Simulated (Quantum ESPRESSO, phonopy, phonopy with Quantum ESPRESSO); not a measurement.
# SiC (F-43m): a volume series of phonon spectra, part 8 of 9

Aim: how the vibrations of SiC shift with volume, and the expansion that follows.

Quantum ESPRESSO 7.5; DFT PBE+D3(BJ), scalar-relativistic, plane waves, GBRV ultrasoft pseudopotentials.

So far. Step 25 (Ground state at this cell, V/V0 0.97): The run ends at a pressure of 7.15 GPa. Step 27 (Born charges and dielectric tensor): The Born charges sum to zero within 0.0023 e; the rest is removed before use. Acoustic frequencies in this log differ from zero by the error of the sum rule, which ph.x does not impose.

## (28) A displaced supercell

One atom (for the harmonic constants) or a pair of atoms (for the cubic ones) is moved by a few hundredths of an ångström; the forces on all atoms give a column of force constants. The threshold is tight because the forces are small.

System of this step: SiC. The cell holds 54 atoms: 27 Si and 27 C. Its edges and angles: a = 9.128 Å, b = 9.128 Å, c = 9.128 Å, α = 60.0°, β = 60.0°, γ = 60.0°. It derives from SiC, repeated 3×3×3.

disp-00001.in reads:

```
&control
   calculation = 'scf'
   prefix = 'x'
   outdir = './tmp'
   pseudo_dir = './pseudo'
   tprnfor = .true.
   disk_io = 'none'
/
&system
   ibrav = 0
   nat = 54
   ntyp = 2
   ecutwfc = 45.0
   ecutrho = 270.0
   occupations = 'fixed'
   nbnd = 110
   vdw_corr = 'grimme-d3'
   dftd3_version = 4
   dftd3_threebody = .false.
/
&electrons
   conv_thr = 1.0d-11
   mixing_beta = 0.7
   electron_maxstep = 100
/
ATOMIC_SPECIES
 Si     28.0850  Si.upf
 C      12.0110  C.upf
CELL_PARAMETERS angstrom
     0.000000000    6.454745401    6.454745401
     6.454745401    0.000000000    6.454745401
     6.454745401    6.454745401    0.000000000
ATOMIC_POSITIONS crystal
 Si     0.002190967   0.000000000   0.000000000
 Si     0.333333333   0.000000000   0.000000000
 Si     0.666666667   0.000000000   0.000000000
 Si     0.000000000   0.333333333   0.000000000
 Si     0.333333333   0.333333333   0.000000000
 Si     0.666666667   0.333333333   0.000000000
 Si     0.000000000   0.666666667   0.000000000
 Si     0.333333333   0.666666667   0.000000000
 Si     0.666666667   0.666666667   0.000000000
 Si     0.000000000   0.000000000   0.333333333
 Si     0.333333333   0.000000000   0.333333333
 Si     0.666666667   0.000000000   0.333333333
 Si     0.000000000   0.333333333   0.333333333
 Si     0.333333333   0.333333333   0.333333333
 Si     0.666666667   0.333333333   0.333333333
 Si     0.000000000   0.666666667   0.333333333
 Si     0.333333333   0.666666667   0.333333333
 Si     0.666666667   0.666666667   0.333333333
 Si     0.000000000   0.000000000   0.666666667
 Si     0.333333333   0.000000000   0.666666667
 Si     0.666666667   0.000000000   0.666666667
 Si     0.000000000   0.333333333   0.666666667
 Si     0.333333333   0.333333333   0.666666667
 Si     0.666666667   0.333333333   0.666666667
 Si     0.000000000   0.666666667   0.666666667
 Si     0.333333333   0.666666667   0.666666667
 Si     0.666666667   0.666666667   0.666666667
 C      0.083333333   0.083333333   0.083333333
 C      0.416666667   0.083333333   0.083333333
 C      0.750000000   0.083333333   0.083333333
 C      0.083333333   0.416666667   0.083333333
 C      0.416666667   0.416666667   0.083333333
 C      0.750000000   0.416666667   0.083333333
 C      0.083333333   0.750000000   0.083333333
 C      0.416666667   0.750000000   0.083333333
 C      0.750000000   0.750000000   0.083333333
 C      0.083333333   0.083333333   0.416666667
 C      0.416666667   0.083333333   0.416666667
 C      0.750000000   0.083333333   0.416666667
 C      0.083333333   0.416666667   0.416666667
 C      0.416666667   0.416666667   0.416666667
 C      0.750000000   0.416666667   0.416666667
 C      0.083333333   0.750000000   0.416666667
 C      0.416666667   0.750000000   0.416666667
 C      0.750000000   0.750000000   0.416666667
 C      0.083333333   0.083333333   0.750000000
 C      0.416666667   0.083333333   0.750000000
 C      0.750000000   0.083333333   0.750000000
 C      0.083333333   0.416666667   0.750000000
 C      0.416666667   0.416666667   0.750000000
 C      0.750000000   0.416666667   0.750000000
 C      0.083333333   0.750000000   0.750000000
 C      0.416666667   0.750000000   0.750000000
 C      0.750000000   0.750000000   0.750000000
K_POINTS automatic
 3 3 3 0 0 0
```

Command:

```sh
OMP_NUM_THREADS=1 mpirun -n 4 pw.x -nk 4 -in disp-00001.in > disp-00001.out
```

The log of the run:

```text
[banner, memory and clock lines left out]
Program PWSCF v.7.5

     Message from routine setup:
     using ibrav=0 with symmetry is DISCOURAGED, use correct ibrav instead

     G-vector sticks info

     bravais-lattice index     =            0
     lattice parameter (alat)  =      17.2502  a.u.
     unit-cell volume          =    3629.6433 (a.u.)^3
     number of atoms/cell      =           54
     number of atomic types    =            2
     number of electrons       =       216.00
[...]
atom    1 type  1   force =    -0.00053066   -0.01518935   -0.01518935
     atom    2 type  1   force =    -0.00029032    0.00156548    0.00156548
     atom    3 type  1   force =     0.00029745    0.00153345    0.00153345
[...]
atom   53 type  2   force =     0.00014150    0.00001138    0.00001138
     atom   54 type  2   force =     0.00000087   -0.00003463   -0.00003463

     Total force =     0.024737     Total SCF correction =     0.000001
     Message from routine punch:
     Nothing written, as per user request (disk_io='none')
[key lines of the parts left out:]
!    total energy              =    -571.33379743 Ry
convergence has been achieved in  16 iterations
```

Run time: 9.4 min. Hardware: 4 MPI ranks of Arm Neoverse V2, shared host.

## (29) Phonons, V/V0 0.97

This step: DFT PBE+D3(BJ), scalar-relativistic, plane waves, GBRV ultrasoft pseudopotentials (phonopy with Quantum ESPRESSO 4.10.0 / 7.5).

Elapsed: 9.4 min, on 8 threads.

No mode is imaginary beyond numerical noise along the path. The highest zone-centre mode (no LO–TO term) moved by +3.5 % for a volume change of -3.0 %.

The time given is that of the 2 pw.x runs on displaced cells behind this step.

## (30) Self-consistent run, V/V0 1.05

A tight ground state at this cell gives the energy of this member; its pressure is the stress at this cutoff, which can carry an offset from the finite basis.

This step: DFT PBE+D3(BJ), scalar-relativistic, plane waves, GBRV ultrasoft pseudopotentials (Quantum ESPRESSO 7.5).

System of this step: SiC. It takes space group F-43m (No. 216, cubic). Conventional cell: a = 4.418 Å, b = 4.418 Å, c = 4.418 Å, α = 90.00°, β = 90.00°, γ = 90.00°. Si has 4 C at 1.91 Å nearest. C has 4 Si at 1.91 Å nearest. Farther neighbours are not listed.

scf.in reads:

```
&control
   calculation = 'scf'
   prefix = 'x'
   outdir = './tmp'
   pseudo_dir = './pseudo'
   tprnfor = .true.
   tstress = .true.
/
&system
   ibrav = 0
   nat = 2
   ntyp = 2
   ecutwfc = 45.0
   ecutrho = 270.0
   occupations = 'fixed'
   nbnd = 6
   vdw_corr = 'grimme-d3'
   dftd3_version = 4
   dftd3_threebody = .false.
/
&electrons
   conv_thr = 1.0d-12
   mixing_beta = 0.7
   electron_maxstep = 100
/
ATOMIC_SPECIES
 Si     28.0850  Si.upf
 C      12.0110  C.upf
CELL_PARAMETERS angstrom
     0.000000000    2.209176341    2.209176341
     2.209176341    0.000000000    2.209176341
     2.209176341    2.209176341    0.000000000
ATOMIC_POSITIONS crystal
 Si     0.000000000   0.000000000   0.000000000
 C      0.250000000   0.250000000   0.250000000
K_POINTS automatic
 12 12 12 0 0 0
```

Command:

```sh
OMP_NUM_THREADS=1 mpirun -n 8 pw.x -nk 8 -in scf.in > scf.out
```

The log of the run:

```text
[banner, memory and clock lines left out]
Program PWSCF v.7.5

     Message from routine setup:
     using ibrav=0 with symmetry is DISCOURAGED, use correct ibrav instead

     G-vector sticks info

     bravais-lattice index     =            0
     lattice parameter (alat)  =       5.9040  a.u.
     unit-cell volume          =     145.5183 (a.u.)^3
     number of atoms/cell      =            2
     number of atomic types    =            2
     number of electrons       =         8.00
[...]
atom    2 type  2   force =    -0.00000000    0.00000000    0.00000000

     Total force =     0.000000     Total SCF correction =     0.000000

     Computing stress (Cartesian axis) and pressure

          total   stress  (Ry/bohr**3)                   (kbar)     P=      -98.18
[...]
-0.00000000  -0.00066744  -0.00000000           -0.00      -98.18       -0.00
  -0.00000000   0.00000000  -0.00066744           -0.00        0.00      -98.18

     XML data file, charge density, pseudopotentials, collected wavefunctions
[key lines of the parts left out:]
!    total energy              =     -21.15921103 Ry
convergence has been achieved in  14 iterations
```

The job ended after 2.1 s (8 MPI ranks; 16 s of CPU time).

The run ends at a pressure of -9.82 GPa.

## (31) Ph1.050 field d3hess

d3hess.in reads:

```
&input
   prefix = 'x'
   outdir = './tmp'
   step = 0.001
/
```

Command:

```sh
d3hess.x -in d3hess.in > d3hess.out
```

The log of the run:

```text
[banner, memory and clock lines left out]
Program d3hess v.7.5

     ./tmp/x.save/

     IMPORTANT: XC functional enforced from input :
     Exchange-correlation= PBE
                           (   1   4   3   4   0   0   0)
     Any further DFT definition will be discarded
     Please, verify this is what you really want

     G-vector sticks info

     Differentiation step:           0.001000000000
     DFT-D3 version:    4
     DFT-D3 threebody: F
     Using a general (and memory consuming) algorithm for any q

 |G(force)| =   8.7118883678718347E-003  supercell gradient
[...]
|H(unit cell)| =   5.1691429746052023E-007
[...]
|H(unit cell)| =   5.1691429746842622E-007
     Displacement step:    2   3  -1

 |G(force)| =   8.7123972793318079E-003  supercell gradient
 |G(force)| =   2.6554327822056453E-007  supercell gradient for atoms in the unit cell
 |G(force)| =   2.6554327822056453E-007  unit cell gradient
     Displacement step:    2   3   1

 |G(force)| =   8.7118890551637872E-003  supercell gradient
 |G(force)| =   2.5621688215726391E-007  supercell gradient for atoms in the unit cell
 |G(force)| =   2.5621688215726391E-007  unit cell gradient
 |H(unit cell)| =   5.1691429747069468E-007

     Writing Hessian on file: ./tmp/x.hess
```

It took 2.4 s on 1 thread.

## (32) The ladder

## (33) Born charges and dielectric tensor

In a polar crystal the Born charges and ε∞ give the long-range dipole term that a finite supercell misses. They are those of this k-mesh and were not tested on a denser one; where the gap is small they converge slowly, and the LO modes with them.

ph.in reads:

```
phonons
&inputph
   prefix = 'x'
   outdir = './tmp'
   fildyn = 'x.dyn'
   tr2_ph = 1.0d-18
   epsil = .true.
/
0.000000000 0.000000000 0.000000000
```

scf.in is that of step 30.

Command:

```sh
OMP_NUM_THREADS=1 mpirun -n 8 ph.x -nk 8 -in ph.in > ph.out
```

The log of the run:

```text
[banner, memory and clock lines left out]
Program PHONON v.7.5

     ./tmp/x.save/

     IMPORTANT: XC functional enforced from input :
     Exchange-correlation= PBE
                           (   1   4   3   4   0   0   0)
     Any further DFT definition will be discarded
     Please, verify this is what you really want

     G-vector sticks info

     Reading collected, re-writing distributed wavefunctions in ./tmp/

     Number and degeneracy of irreps per q-point
       N         xq(1)         xq(2)         xq(3)   N irreps
[...]
freq (    1) =       0.109402 [THz] =       3.649271 [cm-1]
     freq (    2) =       0.109402 [THz] =       3.649271 [cm-1]
     freq (    3) =       0.109402 [THz] =       3.649271 [cm-1]
     freq (    4) =      22.552822 [THz] =     752.281178 [cm-1]
     freq (    5) =      22.552822 [THz] =     752.281178 [cm-1]
     freq (    6) =      22.552822 [THz] =     752.281178 [cm-1]
 **************************************************************************

     Mode symmetry, T_d (-43m)  point group:

     freq (   1-   3) =          3.6  [cm-1]   --> T_2  G_15 P_4   I+R
     freq (   4-   6) =        752.3  [cm-1]   --> T_2  G_15 P_4   I+R
```

It took 15 s on 8 MPI ranks; 2 min of CPU time.

ε∞:

```
7.07 0.00 0.00
0.00 7.07 0.00
0.00 0.00 7.07
```

The Born charges sum to zero within 0.0021 e; the rest is removed before use. Acoustic frequencies in this log differ from zero by the error of the sum rule, which ph.x does not impose.

## (34) Forces on a displaced cell

One atom (for the harmonic constants) or a pair of atoms (for the cubic ones) is moved by a few hundredths of an ångström; the forces on all atoms give a column of force constants. The threshold is tight because the forces are small.

System of this step: SiC. The cell holds 54 atoms: 27 Si and 27 C. Cell: a = 9.373 Å, b = 9.373 Å, c = 9.373 Å, α = 60.0°, β = 60.0°, γ = 60.0°. It derives from SiC, repeated 3×3×3.

Edit disp-00001.in of step 28 so:

```diff
@@ -29,7 +29,7 @@
 CELL_PARAMETERS angstrom
-     0.000000000    6.454745401    6.454745401
-     6.454745401    0.000000000    6.454745401
-     6.454745401    6.454745401    0.000000000
+     0.000000000    6.627529024    6.627529024
+     6.627529024    0.000000000    6.627529024
+     6.627529024    6.627529024    0.000000000
 ATOMIC_POSITIONS crystal
- Si     0.002190967   0.000000000   0.000000000
+ Si     0.002133847   0.000000000   0.000000000
  Si     0.333333333   0.000000000   0.000000000
```

Command:

```sh
OMP_NUM_THREADS=1 mpirun -n 4 pw.x -nk 4 -in disp-00001.in > disp-00001.out
```

The log of the run:

```text
[banner, memory and clock lines left out]
Program PWSCF v.7.5

     Message from routine setup:
     using ibrav=0 with symmetry is DISCOURAGED, use correct ibrav instead

     G-vector sticks info

     bravais-lattice index     =            0
     lattice parameter (alat)  =      17.7119  a.u.
     unit-cell volume          =    3928.9953 (a.u.)^3
     number of atoms/cell      =           54
     number of atomic types    =            2
     number of electrons       =       216.00
[...]
atom    1 type  1   force =    -0.00041571   -0.01283859   -0.01283859
     atom    2 type  1   force =    -0.00027627    0.00140411    0.00140411
     atom    3 type  1   force =     0.00028179    0.00137580    0.00137580
[...]
atom   53 type  2   force =     0.00012497    0.00000999    0.00000999
     atom   54 type  2   force =     0.00000069   -0.00003244   -0.00003244

     Total force =     0.020667     Total SCF correction =     0.000004
     Message from routine punch:
     Nothing written, as per user request (disk_io='none')
[key lines of the parts left out:]
!    total energy              =    -571.29760534 Ry
convergence has been achieved in  15 iterations
```

The job ended after 9.6 min (4 MPI ranks; 38 min of CPU time).

## (35) Phonons, V/V0 1.05

This step: DFT PBE+D3(BJ), scalar-relativistic, plane waves, GBRV ultrasoft pseudopotentials (phonopy with Quantum ESPRESSO 4.10.0 / 7.5).

Wall time 10 min (8 threads).

No mode is imaginary beyond numerical noise along the path. The highest zone-centre mode (no LO–TO term) moved by -5.4 % for a volume change of +5.0 %.

The time given is that of the 2 pw.x runs on displaced cells behind this step.

## (36) Mode Grüneisen parameters

This step: DFT PBE+D3(BJ), scalar-relativistic, plane waves, GBRV ultrasoft pseudopotentials (phonopy 4.10.0).

Numbers from this step:

```yaml
share_of_modes_with_a_negative_grueneisen_parameter: 0.048
```

Mean Grüneisen, by row:

```
T (K)  heat-capacity-weighted mean  root mean square
   50                        0.103              0.34
  100                        0.245              0.41
  200                        0.516             0.692
  300                        0.678             0.839
  500                        0.792             0.932
  800                        0.835             0.965
```

Mean mode Grueneisen parameter against wavenumber:

```
wavenumber (cm⁻¹)  mean mode Grueneisen parameter
               16                               -
              113                         -0.0197
              210                           0.111
              338                           0.291
              435                           0.564
              532                           0.926
              628                           0.841
              757                            1.34
              854                            1.18
              951                            1.07
```

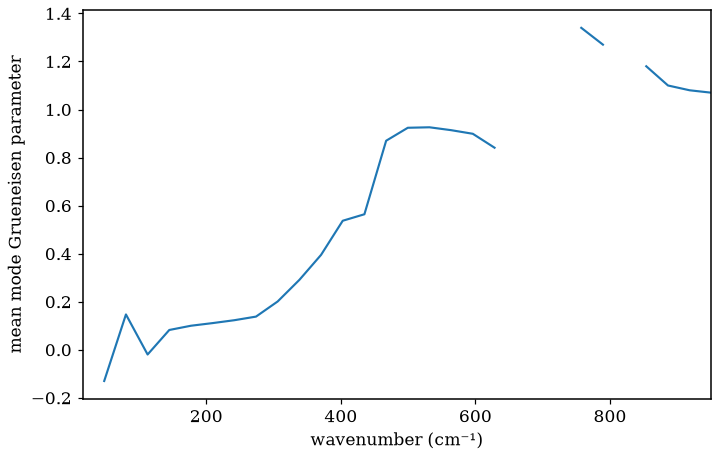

Mean mode Grueneisen parameter, plotted against wavenumber.

Volume series, by row:

```
 V/V0  V (Å³/atom)  pressure (GPa)  E - E0 (meV/atom)  gap (eV)  zero-point energy (meV/atom)  lowest on the path (cm⁻¹)  highest at Gamma without the LO-TO term (cm⁻¹)
 0.97         9.96            7.15              6.916     1.334                         114.1                          0                                           823.1
0.985        10.11           3.442              1.739     1.349                         112.3                          0                                             809
    1        10.27          -0.004                  0     1.363                         110.6                          0                                           795.3
1.015        10.42          -3.205              1.463     1.376                         108.9                          0                                             782
 1.03        10.58           -6.18              5.899     1.389                         107.2                          0                                           769.1
 1.05        10.78          -9.818              16.06     1.405                         105.1                          0                                           752.5
```

Table of optical frequency at Gamma without the LO-TO term, mode 4 by V/V0:

```
  V/V0  optical frequency at Gamma without the LO-TO term, mode 4 (cm⁻¹)
0.9700                                                               823
0.9850                                                               809
1.0000                                                               795
1.0150                                                               782
1.0300                                                               769
1.0500                                                               752
```

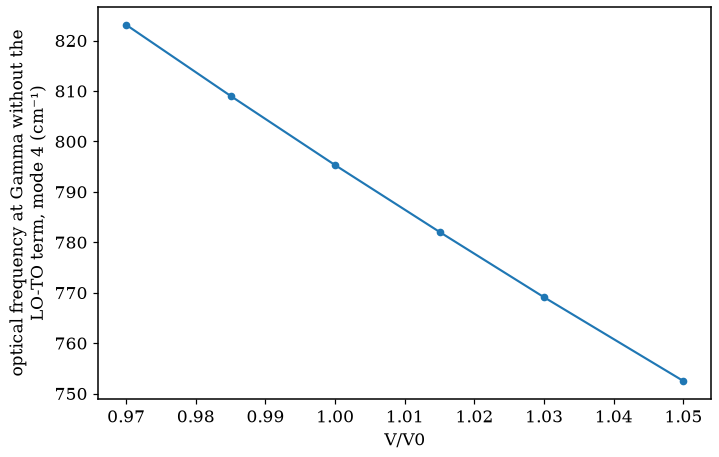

Optical frequency at Gamma without the LO-TO term, mode 4 against V/V0.

(Part 8 of 9 ends here.)

[Logs are printed without paths, hosts, clocks, repeated set-up lines and the standing remarks that a program may print on its own settings, such as how far it seeks lower states.]

[Hosts, paths, dates, database ids (printed as entryN), source tags and the programs' standing remarks are cut or masked in the printed files.]

[A step with changed settings may run another functional than the one named; its input shows which.]

[Of the runs on displaced cells, only some may be shown.]
